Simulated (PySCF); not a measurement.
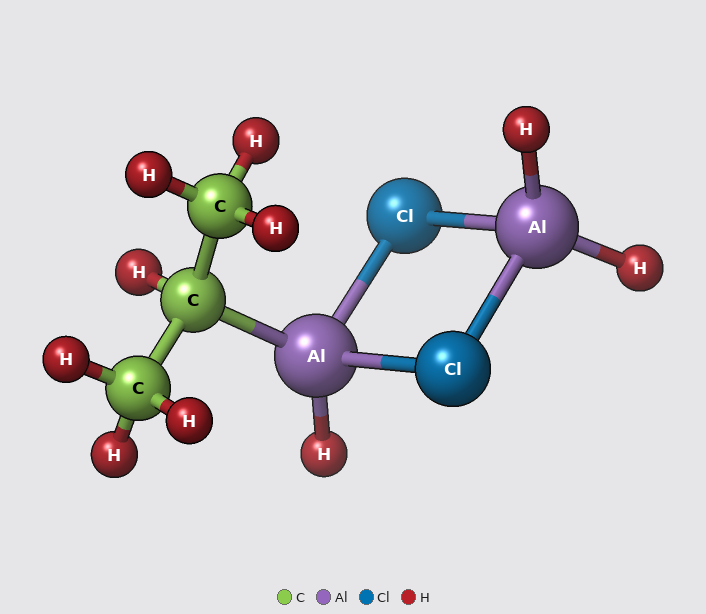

Figure drawn from computed geometries.

A ball-and-stick model of a molecule. Every bond is drawn as one stick, whatever its order.

Which formula does it have?

C3H10Al2Cl2, 17 atoms: 3 carbon, 10 hydrogen, 2 aluminium and 2 chlorine.

How many bonds of each kind are drawn?

7 C–H, 4 Al–Cl, 3 Al–H, 2 C–C, 1 C–Al.

Give the symmetry (Schoenflies symbol).

C1.

Run time: the PBE0-D3(BJ)/def2-SVP geometry optimisation behind this (17 atoms in its input) took 3.7 min of wall time on one thread (processor not recorded).
